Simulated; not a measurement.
```xyz
5
charge 0, multiplicity 1
Ge   -0.4911   -0.2540   -1.3278
F     0.2807   -1.4579   -0.3330
H     0.4436    0.9613   -1.3333
H    -1.8412    0.0473   -0.6667
H    -0.6458   -0.8814   -2.7181
```

Work out the structure from the coordinates.

It has 5 atoms: 1 fluorine, 1 germanium and 3 hydrogen (FGeH3). This geometry has C3v symmetry. Coordination: 1 Ge tetrahedral.

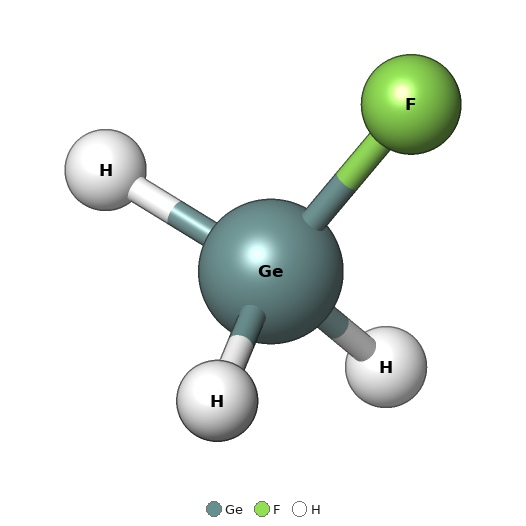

(Drawn from a calculation with the program.)

The BHLYP-D4/def2-TZVPP run behind this (5 atoms in its input) took 0.55 s on 4 threads (processor not recorded). The program was a development build.
